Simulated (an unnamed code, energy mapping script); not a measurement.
# Spin model of MnH2O2 monolayer from collinear orders

Wanted: the magnetic order of MnH2O2 monolayer, its couplings and an estimate of its ordering temperature, by PBE+U (4 eV).

Program: the unnamed code. Level of theory: PBE with U = 4 eV on Mn d, ortho-atomic projectors; plane waves, U on orthogonalised atomic orbitals unless named otherwise, collinear spin, no spin–orbit coupling. Results are calculated unless marked as measured.

**1. The starting structure**

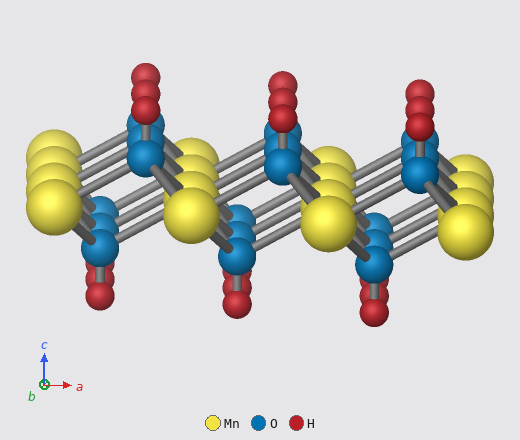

The starting structure, seen nearly edge on (manganese yellow, oxygen blue, hydrogen red). 3×3×1 cells are drawn. Some periodic images of atoms are drawn too.

The cell holds 5 atoms: 1 Mn, 2 O and 2 H. Its edges and angles: a = 3.250 Å, b = 3.250 Å, c = 18.996 Å, α = 90.0°, β = 90.0°, γ = 120.0°. It derives from MnH2O2. one layer cut from the bulk crystal, unrelaxed, 15 A of vacuum. Vacuum lies along c.

A Hubbard U penalises fractional filling of the shell. It raises the cost of virtual hops to the neighbours, so couplings that rest on such hops usually weaken.

**2. Probe run**

One run in the crystal's own cell, under PBE with U = 3.6 eV on Mn d, ortho-atomic projectors, shows which elements keep a moment. Transition or f elements with 0.3 μB or more enter the spin model; moments induced on other atoms do not.

The input, input.yaml:

```yaml
crystal:
  lattice:
    - [3.250000253, 0.0, 0.0]
    - [-1.625000126, 2.814582781, 0.0]
    - [0.0, 0.0, 18.99616]
  atoms:
    - { symbol: Mn, position: [0.0, 0.0, 0.5], spin: 4.5 }
    - { symbol: O, position: [0.666666667, 0.333333333, 0.553299] }
    - { symbol: O, position: [0.333333333, 0.666666667, 0.446701] }
    - { symbol: H, position: [0.333333333, 0.666666667, 0.394817] }
    - { symbol: H, position: [0.666666667, 0.333333333, 0.605183] }
magnetization:
  spin_polarized: true
kpoints:
  mp_grid: { grid: [9, 9, 1] }
hamiltonian:
  xc: pbe
  hubbard:
    sites: [{ species: Mn, l: d, u_eff: 3.6 }]
    projectors: ortho-atomic
scf:
  occupations: { method: fermi_dirac, width: 0.05 }
output:
  eigenvalues: true
```

Launch:

```sh
$ dft run input.yaml --threads 4 --pin off --max-ram 8192MiB --backend cpu --events-out ev --progress --plain --runs-dir out
```

Numbers of over 12 decimals in the logs are rounded to 6 here.

Output:

```text
Engine: dft, aarch64-unknown-linux-gnu
Pseudopotentials: kind: paw
Pseudopotential: Mn, paw, valence charge 15, recommended cutoff 420 eV (normal), Mn.paw
Pseudopotential: O, paw, valence charge 6, recommended cutoff 420 eV (normal), O.paw
Pseudopotential: H, paw, valence charge 1, recommended cutoff 420 eV (normal), H.paw
Functional definition: PBE
  parameter kappa = 0.804
  parameter beta = 0.066725
  exchange = pbe_x(kappa = kappa, mu = beta*pi^2/3)
  correlation = pbe_c(beta = beta)
Crystal: 5 atoms, lattice volume = 173.765 Å³
Basis set: ecut = 420 eV, 3471 PW (Γ)
Bands: 22, of which v1, the nominal top of the filled ones, is band 15 counted from 1 (14 counted from 0)
Symmetry: 12 space group operations
Space group: P-3m1 (ITA 164), of the structure as read, at distance tolerance 5.6e-5 Å
Magnetic group: BNS 164.85 (UNI 1315), of the structure as read, at distance tolerance 5.6e-5 Å
k-points: 12 of 81
Non-local potential: Mn, projectors of the file, l = 0: 3, l = 1: 2, l = 2: 3, l = 3: 1
Non-local potential: O, projectors of the file, l = 0: 2, l = 1: 2, l = 2: 1
Non-local potential: H, projectors of the file, l = 0: 2, l = 1: 1
PAW form: soft (Blöchl's): semilocal exchange-correlation on the pseudo side does not see the compensation charge
PAW one-centre angular grid: Mn, 590 points (default); XC on 64 Gauss nodes
PAW one-centre angular grid: O, 110 points (default); XC on 64 Gauss nodes
PAW one-centre angular grid: H, 110 points (default); XC on 64 Gauss nodes
Initial density: superposition of atomic densities (neutral atoms: chi_scale 0, normalization atom)
Starting moments: Σ|m| = 4.5 μB on 1 of 5 sites
Initial wavefunctions: pseudopotential atomic-orbital guess
Functional: x = pbe(κ = 0.804, μ = 0.219515), c = pbe(β = 0.066725)
SCF iter   1: F=—  HF=-5068.405014 eV  |F-HF|=—  |Δ(HF+E_count)|=         —  Δρ=4.58e-2 (↑4.58e-2 ↓3.94e-2)  dr2=1.22e1  dr2_m=4.10e-1  M=5.000 μB ∫|m|=5.000 μB  β_m=1.00  ethr=3.10e-3  ⟨swp⟩=7.2  Hψ=2805  notcnv=0
preconditioner: auto → none  [insulator: Δε(μ)=3.655 eV  Ē_g=15.158 eV  σ=0.050 eV  W_gap=1.00  n_scr=12 (ndim 8)  ℏωp=12.9 eV  f_vac=0.673  D(μ)=0.00/eV (n_scr^D=0)  ε∞_Penn≈1.7]
SCF iter   2: F=—  HF=-5065.006046 eV  |F-HF|=—  |Δ(HF+E_count)|=    3.40e0  Δρ=1.40e-2 (↑1.35e-2 ↓1.40e-2)  dr2=8.19e-1  dr2_m=3.90e-3  M=5.000 μB ∫|m|=5.000 μB  β_m=0.30  ethr=3.10e-3  ⟨swp⟩=3.0  Hψ=1182  notcnv=0  defer=58
SCF iter   3: F=—  HF=-5065.031948 eV  |F-HF|=—  |Δ(HF+E_count)|=   2.59e-2  Δρ=9.88e-3 (↑9.07e-3 ↓9.88e-3)  dr2=2.37e-1  dr2_m=6.17e-3  M=5.000 μB ∫|m|=5.000 μB  β_m=0.30  ethr=2.83e-3  ⟨swp⟩=3.4  Hψ=929  notcnv=0  defer=48
[...]
SCF iter   8: F=—  HF=-5065.163184 eV  |F-HF|=—  |Δ(HF+E_count)|=   1.14e-2  Δρ=2.76e-4 (↑2.76e-4 ↓2.32e-4)  dr2=4.32e-4  dr2_m=4.49e-6  M=5.000 μB ∫|m|=5.000 μB  β_m=0.49  ethr=2.31e-7  ⟨swp⟩=3.0  Hψ=1052  notcnv=0  defer=42
SCF iter   9: F=—  HF=-5065.163071 eV  |F-HF|=—  |Δ(HF+E_count)|=   1.13e-4  Δρ=6.01e-5 (↑4.67e-5 ↓6.01e-5)  dr2=1.12e-6  dr2_m=4.24e-6  M=5.000 μB ∫|m|=5.000 μB  β_m=0.71  ethr=2.31e-7  ⟨swp⟩=2.8  Hψ=787  notcnv=0  defer=42
SCF iter  10: F=—  HF=-5065.163074 eV  |F-HF|=—  |Δ(HF+E_count)|=   3.04e-6  Δρ=2.48e-5 (↑2.48e-5 ↓2.00e-5)  dr2=5.92e-8  dr2_m=7.79e-7  M=5.000 μB ∫|m|=5.000 μB  β_m=0.85  ethr=3.45e-10  ⟨swp⟩=9.5  Hψ=3219  notcnv=0
SCF iter  11: F=—  HF=-5065.163074 eV  |F-HF|=—  |Δ(HF+E_count)|=   7.95e-7  Δρ=1.61e-5 (↑1.61e-5 ↓6.50e-6)  dr2=5.74e-7  dr2_m=5.31e-8  M=5.000 μB ∫|m|=5.000 μB  β_m=0.64  ethr=2.04e-10  ⟨swp⟩=4.8  Hψ=1951  notcnv=0
SCF iter  12: F=-5065.163074 eV  HF=-5065.163074 eV  |F-HF|=5.29e-9  |Δ(HF+E_count)|=   2.20e-7  Δρ=1.88e-6 (↑1.88e-6 ↓9.86e-7)  dr2=7.66e-9  dr2_m=2.44e-9  M=5.000 μB ∫|m|=5.000 μB  ethr=2.04e-10  ⟨swp⟩=1.7  Hψ=1652  notcnv=0
SCF 1 converged in 12 iterations: F = -5065.163074 eV  dr2 = 7.66e-9
[...]
SCF converged after 12 iterations
Magnetization: 5.0000 μB (17.0000 up, 12.0000 down)
Absolute magnetization: 5.0002 μB (∫|ρ↑−ρ↓|, with the PAW one-centre terms)
Spin contamination: 0.0056 ħ² per cell (⟨S²⟩ above its minimum at these occupations)
Per-site moments (μB) at R_I (Å): [(4.190143, 0.879500), (0.032173, 0.406559), (0.032173, 0.406559), (0.00490234, 0.406559), (0.00490234, 0.406559)]
Free energy (F): -5065.163074 eV
Harris-Foulkes:  -5065.163074 eV  (|F-HF|=5.29e-9)
Internal energy: -5065.163036 eV  (E = F + TS)
E sigma→0 (E₀):  -5065.163055 eV
Entropy (-TS):   -0.000039 eV (-0.008 meV/atom)
Fermi energy:    0.515367 eV
--- Per-component energies (eV) ---
  E_band       = -589.963866
  E_kinetic    = 678.451376
  E_local      = -21267.535052  (includes V_loc(G=0)·N_el)
  E_nonlocal   = 355.900019
  E_hartree    = 10194.222070
  E_xc         = -275.730288
  E_vxc        = -352.238211  (∫ρ·V_xc dr)
  E_hubbard    = 0.519427  (on-site DFT+U / exact-exchange correction)
  E_vhub       = -8.424759  (the Hubbard potential's part of the band-sum identity)
  E_paw        = -1626.475475  (= ΣΔE_a)
  E_vpaw       = -384.573842  (= ΣTr[D̂ρ^β])
  E_aug_tail   = 0.002460  (compensation charges beyond the density's cutoff)
  E_ewald      = 6875.482427
  E_smearing   = -0.000039  (= −TS)
  E_closure    = 0.000000  (closes the sum)
  Σ components = -5065.163074   (vs F -5065.163074, Δ=0.00e0)
--- Band table (eV; the first three rows and the last of 24) ---
  k-point 0 ↑: bands = [... 11 lower, -3.2991, -2.9608, -2.7258, -2.7258, 0.1681, 0.1681, 0.7918, 1.3223, ... 3 higher]
  k-point 1 ↑: bands = [... 11 lower, -3.5755, -3.0743, -2.5807, -2.5008, -0.1897, 0.1025, 1.1235, 1.5936, ... 3 higher]
  k-point 2 ↑: bands = [... 11 lower, -3.9144, -3.1723, -2.4941, -2.3339, -0.8153, -0.0087, 1.9223, 2.2518, ... 3 higher]
  k-point 11 ↓: bands = [... 11 lower, -3.4856, 4.4736, 4.6534, 4.6534, 5.4591, 5.4591, 6.4064, 6.4064, ... 3 higher]
Occupation matrices written to <dir>
```

It took 2.4 s on 4 threads of Arm Neoverse V1, shared host; peak memory 0.49 GiB; 8.1 s of CPU time.

Spin moment in the sphere by atom:

```csv
atom,spin moment in the sphere (μB)
Mn1,4.19
O2,0.03
O3,0.03
H4,0.00
H5,0.00
```

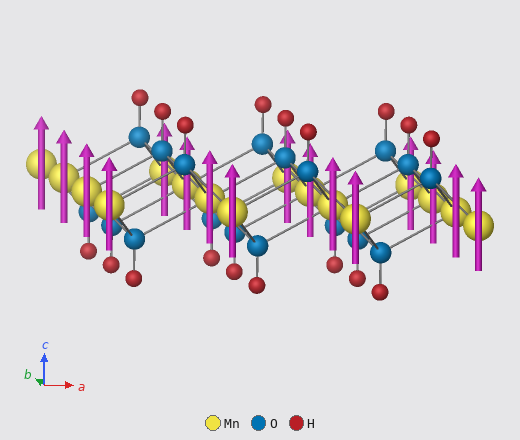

Spin moment in the sphere as arrows, the longest 4.19 μB. Up and down stand for the sign. Arrows give size and sign along the axis of quantisation, drawn up and down the page. 3×3×1 cells are drawn. Some periodic images of atoms are drawn too.

The run ends ferromagnetic; Mn carries the moments.

**3. A run to fix the orbital filling**

A corrected shell can settle in several orbital fillings. One parallel run, with an occupation width a fifth wider than the orders use, therefore is to supply the occupation matrices. All orders start from them.

input.yaml: that of step 2 with these lines changed.

```diff
@@ -18,6 +18,6 @@
   hubbard:
-    sites: [{ species: Mn, l: d, u_eff: 3.6 }]
+    sites: [{ species: Mn, l: d, u_eff: 4.0 }]
     projectors: ortho-atomic
 scf:
-  occupations: { method: fermi_dirac, width: 0.05 }
+  occupations: { method: fermi_dirac, width: 0.06 }
 output:
```

Output:

```text
[...]
Crystal: 5 atoms, lattice volume = 173.765 Å³
Basis set: ecut = 420 eV, 3471 PW (Γ)
Bands: 22, of which v1, the nominal top of the filled ones, is band 15 counted from 1 (14 counted from 0)
Symmetry: 12 space group operations
[...]
k-points: 12 of 81
[...]
Starting moments: Σ|m| = 4.5 μB on 1 of 5 sites
[...]
SCF iter   1: F=—  HF=-5068.359217 eV  |F-HF|=—  |Δ(HF+E_count)|=         —  Δρ=4.58e-2 (↑4.58e-2 ↓3.97e-2)  dr2=1.23e1  dr2_m=4.14e-1  M=5.000 μB ∫|m|=5.000 μB  β_m=1.00  ethr=3.10e-3  ⟨swp⟩=7.0  Hψ=2796  notcnv=0
[...]
SCF iter  12: F=-5065.106182 eV  HF=-5065.106182 eV  |F-HF|=4.77e-9  |Δ(HF+E_count)|=   2.12e-7  Δρ=1.82e-6 (↑1.82e-6 ↓9.66e-7)  dr2=7.10e-9  dr2_m=2.33e-9  M=5.000 μB ∫|m|=5.000 μB  ethr=1.96e-10  ⟨swp⟩=1.8  Hψ=1690  notcnv=0
SCF 1 converged in 12 iterations: F = -5065.106182 eV  dr2 = 7.10e-9
[...]
SCF converged after 12 iterations
Magnetization: 5.0000 μB (17.0000 up, 12.0000 down)
Absolute magnetization: 5.0002 μB (∫|ρ↑−ρ↓|, with the PAW one-centre terms)
[...]
Per-site moments (μB) at R_I (Å): [(4.197548, 0.879500), (0.030705, 0.406559), (0.030705, 0.406559), (0.00478436, 0.406559), (0.00478436, 0.406559)]
Free energy (F): -5065.106182 eV
[...]
Internal energy: -5065.106116 eV  (E = F + TS)
E sigma→0 (E₀):  -5065.106149 eV
Entropy (-TS):   -0.000067 eV (-0.013 meV/atom)
Fermi energy:    0.489725 eV
[...]
--- Band table (eV; the first three rows and the last of 24) ---
  k-point 0 ↑: bands = [... 11 lower, -3.5110, -3.1442, -2.7083, -2.7083, 0.0851, 0.0851, 0.7996, 1.3318, ... 3 higher]
  k-point 1 ↑: bands = [... 11 lower, -3.7338, -3.2502, -2.6560, -2.5382, -0.2746, 0.0187, 1.1316, 1.6000, ... 3 higher]
  k-point 2 ↑: bands = [... 11 lower, -4.0344, -3.3597, -2.6157, -2.4132, -0.9188, -0.0931, 1.9308, 2.2578, ... 3 higher]
  k-point 11 ↓: bands = [... 11 lower, -3.4752, 4.6492, 4.8051, 4.8051, 5.5924, 5.5924, 6.4459, 6.4459, ... 3 higher]
Occupation matrices written to <dir>
```

Run time: 2.2 s. Hardware: 4 threads; peak memory 0.48 GiB; 7.4 s of CPU time.

Read from the output:

```
final state                       : ferromagnetic
electrons in the corrected shells : 5.251 e
largest moment                    : 4.198 μB
```

**4. Order 1: parallel, cell A of 10 atoms**

The parallel order is the zero of energy for this cell and mesh.

The input, input.yaml:

```yaml
crystal:
  lattice:
    - [3.250000253, 0.0, 0.0]
    - [-3.250000252, 5.629165562, 0.0]
    - [0.0, 0.0, 18.99616]
  atoms:
    - { symbol: Mn, position: [0.0, 0.0, 0.5], spin: 4.5 }
    - { symbol: Mn, position: [0.0, 0.5, 0.5], spin: 4.5 }
    - { symbol: O, position: [0.666666667, 0.166666666, 0.553299] }
    - { symbol: O, position: [0.666666667, 0.666666667, 0.553299] }
    - { symbol: O, position: [0.333333333, 0.333333334, 0.446701] }
    - { symbol: O, position: [0.333333333, 0.833333333, 0.446701] }
    - { symbol: H, position: [0.333333333, 0.333333334, 0.394817] }
    - { symbol: H, position: [0.333333333, 0.833333333, 0.394817] }
    - { symbol: H, position: [0.666666667, 0.166666666, 0.605183] }
    - { symbol: H, position: [0.666666667, 0.666666667, 0.605183] }
magnetization:
  spin_polarized: true
kpoints:
  mp_grid: { grid: [10, 5, 1] }
hamiltonian:
  xc: pbe
  hubbard:
    sites:
      - { species: Mn, l: d, u_eff: 4.0 }
      - { site: 0, l: d, u_eff: 4.0, starting_ns: [{ spin: up, occupation_matrix: mn1_major }, { spin: down, occupation_matrix: mn1_minor }] }
      - { site: 1, l: d, u_eff: 4.0, starting_ns: [{ spin: up, occupation_matrix: mn1_major }, { spin: down, occupation_matrix: mn1_minor }] }
    projectors: ortho-atomic
    occupation_matrices:
      mn1_major:
        matrix:
          - [0.996, 0.0, 0.0, 0.0, 0.0]
          - [0.0, 0.996, 0.0, 0.0, 0.004]
          - [0.0, 0.0, 0.996, 0.004, 0.0]
          - [0.0, 0.0, 0.004, 0.993, 0.0]
          - [0.0, 0.004, 0.0, 0.0, 0.993]
      mn1_minor:
        matrix:
          - [0.014, 0.0, 0.0, 0.0, 0.0]
          - [0.0, 0.074, 0.0, 0.0, -0.038]
          - [0.0, 0.0, 0.074, -0.038, 0.0]
          - [0.0, 0.0, -0.038, 0.058, 0.0]
          - [0.0, -0.038, 0.0, 0.0, 0.058]
scf:
  occupations: { method: fermi_dirac, width: 0.05 }
output:
  eigenvalues: true
  write_density: true
  write_potential: true
  elf: true
  volumetric_format: npy
```

Output:

```text
[...]
Crystal: 10 atoms, lattice volume = 347.531 Å³
Basis set: ecut = 420 eV, 6843 PW (Γ)
Bands: 44, of which v1, the nominal top of the filled ones, is band 29 counted from 1 (28 counted from 0)
Symmetry: 8 space group operations
[...]
k-points: 18 of 50
[...]
Starting moments: Σ|m| = 9 μB on 2 of 10 sites
[...]
SCF iter   1: F=—  HF=-10136.780193 eV  |F-HF|=—  |Δ(HF+E_count)|=         —  Δρ=4.58e-2 (↑4.58e-2 ↓3.95e-2)  dr2=2.45e1  dr2_m=8.22e-1  M=10.000 μB ∫|m|=10.000 μB  β_m=1.00  ethr=3.10e-3  ⟨swp⟩=8.1  Hψ=7426  notcnv=0  defer=8
[...]
spin=Collinear: Resta preconditioning applied to the charge; magnetization (m = ρ↑ − ρ↓) channel mixes plain (no charge-response kernel on spin).
SCF iter   2: F=—  HF=-10130.438795 eV  |F-HF|=—  |Δ(HF+E_count)|=    6.34e0  Δρ=1.51e-2 (↑1.51e-2 ↓1.47e-2)  dr2=3.33e0  dr2_m=5.61e-3  M=10.000 μB ∫|m|=10.000 μB  β_m=0.30  ethr=3.10e-3  ⟨swp⟩=3.6  Hψ=3447  notcnv=0  defer=192
[...]
SCF iter  12: F=-10130.212560 eV  HF=-10130.212560 eV  |F-HF|=2.40e-9  |Δ(HF+E_count)|=   9.66e-8  Δρ=1.34e-6 (↑1.34e-6 ↓9.96e-7)  dr2=3.28e-9  dr2_m=3.34e-9  M=10.000 μB ∫|m|=10.000 μB  ethr=1.72e-10  ⟨swp⟩=1.9  Hψ=4252  notcnv=0
SCF 1 converged in 12 iterations: F = -10130.212560 eV  dr2 = 3.28e-9
[...]
WARN: The output density's exchange-correlation potential varies sharply where the density is thin. Do not read a vacuum level from v_tot or v_xc, or from such a field of the output density. On a cell that repeats whose density bears no net charge and no dipole along the vacuum's axis use v_es (v_loc + v_h of the components); under efield.dipole_correction with no amplitude use v_es + v_field, which holds any externa [...]
SCF converged after 12 iterations
Magnetization: 10.0000 μB (34.0000 up, 24.0000 down)
Absolute magnetization: 10.0004 μB (∫|ρ↑−ρ↓|, with the PAW one-centre terms)
[...]
Per-site moments (μB) at R_I (Å): [(4.197555, 0.879500), (4.197555, 0.879500), (0.030709, 0.406559), (0.030709, 0.406559), (0.030709, 0.406559), (0.030709, 0.406559), (0.00478338, 0.406559), (0.00478338, 0.406559), (0.00478338, 0.406559), (0.00478338, 0.406559)]
Free energy (F): -10130.212560 eV
[...]
Internal energy: -10130.212529 eV  (E = F + TS)
E sigma→0 (E₀):  -10130.212545 eV
Entropy (-TS):   -0.000031 eV (-0.003 meV/atom)
Fermi energy:    0.480636 eV
[...]
--- Specified on-site occupations, and those of the state reported ---
  electrons in the specified blocks: 10.5040 specified, 10.5024 found
  site 0 (l=d) ↓: largest change of an orbital's occupation 0.0007; electrons 0.2780 specified, 0.2778 found; spectral distance 0.0008
[...]
site 1 (l=d) ↑: largest change of an orbital's occupation 0.0005; electrons 4.9740 specified, 4.9734 found; spectral distance 0.0008
[...]
--- Band table (eV; the first three rows and the last of 36) ---
  k-point 0 ↑: bands = [... 25 lower, -3.1442, -3.1038, -2.7603, -2.7082, -2.7082, -1.4109, -0.0719, 0.0851, ... 11 higher]
  k-point 1 ↑: bands = [... 25 lower, -3.2384, -2.8426, -2.7066, -2.6622, -2.5614, -1.4073, -0.2150, -0.0934, ... 11 higher]
  k-point 2 ↑: bands = [... 25 lower, -3.3373, -2.6263, -2.6200, -2.5157, -2.4154, -1.2534, -0.7956, -0.1198, ... 11 higher]
  k-point 17 ↓: bands = [... 25 lower, 4.2036, 4.3335, 4.3335, 4.5728, 4.5728, 4.9536, 4.9536, 5.3289, ... 11 higher]
Occupation matrices written to <dir>
```

Elapsed: 14 s, on 4 threads; peak memory 1.2 GiB; 54 s of CPU time.

Spin moment in the sphere by atom:

```
atom  spin moment in the sphere (μB)
 Mn1                            4.20
 Mn2                            4.20
  O3                            0.03
  O4                            0.03
  O5                            0.03
  O6                            0.03
  H7                            0.00
  H8                            0.00
  H9                            0.00
 H10                            0.00
```

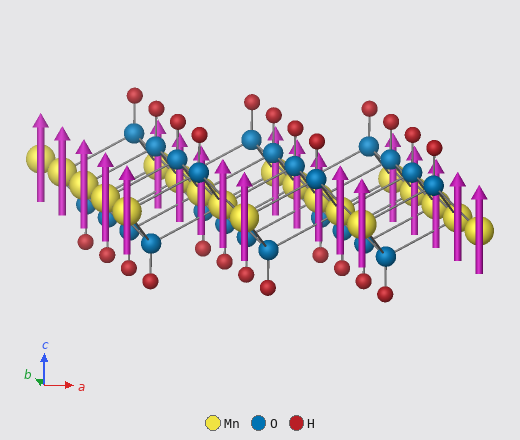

Spin moment in the sphere as arrows, the longest 4.20 μB. Up and down stand for the sign. Arrows give size and sign along the axis of quantisation, drawn up and down the page. 3×2×1 cells are drawn. Some periodic images of atoms are drawn too.

The run ends ferromagnetic.

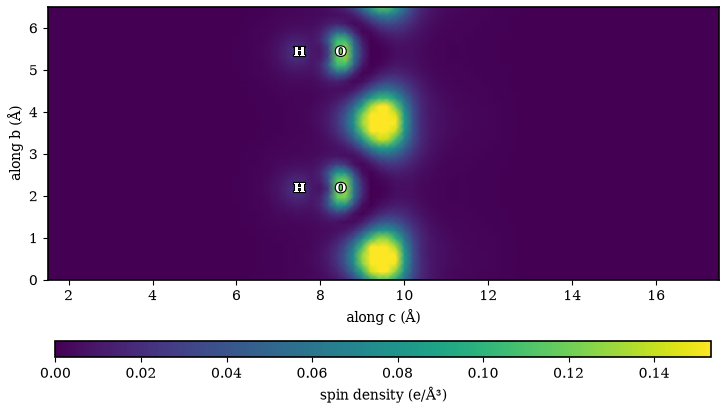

Spin density in the cb plane at fractional x = 0.333, with atoms of O and H within 0.2 Å of it. The far vacuum is left out of the map.

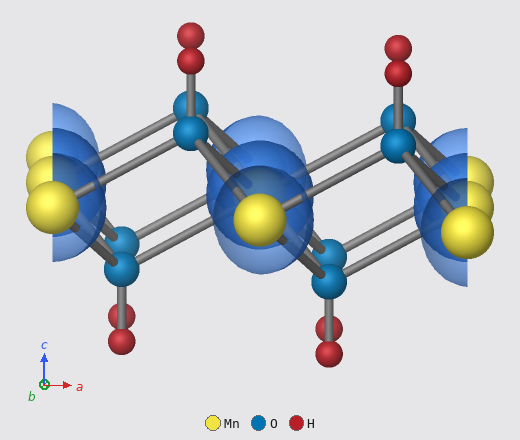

Surface of spin density = 0.62 e/Å³, which holds about 70 % of the integral of its size. 2×1×1 cells are drawn.

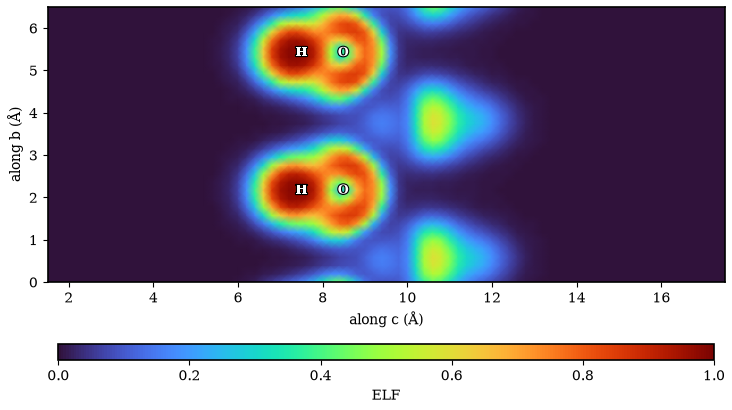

ELF in the cb plane at fractional x = 0.333, with atoms of O and H within 0.2 Å of it. It is the smooth field of the valence electrons, not physical close to the nuclei. The far vacuum is left out of the map.

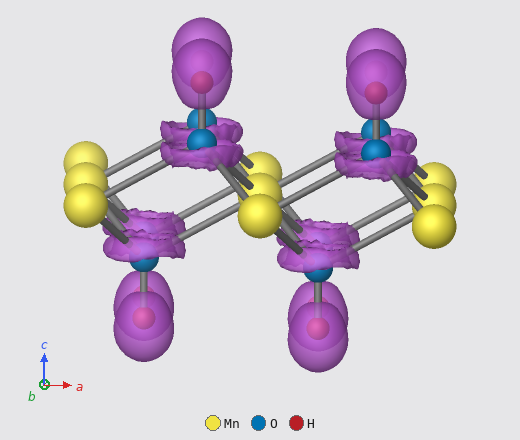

Surface of ELF = 0.85. 2×1×1 cells are drawn.

[end of part 1 of 3]

[Logs and program files are shortened in this print: banners, set-up blocks, solver, clock and traceback lines can be left out without a mark of their own.]

[Logs are printed without paths, hosts, clocks, repeated set-up lines and the standing remarks that a program may print on its own settings, such as how far it seeks lower states.]

[Hosts, paths, dates, database ids (printed as entryN), source tags and the programs' standing remarks are cut or masked in the printed files.]

[Where a cell is said to come from a database of computed structures, the database is the Materials Project.]
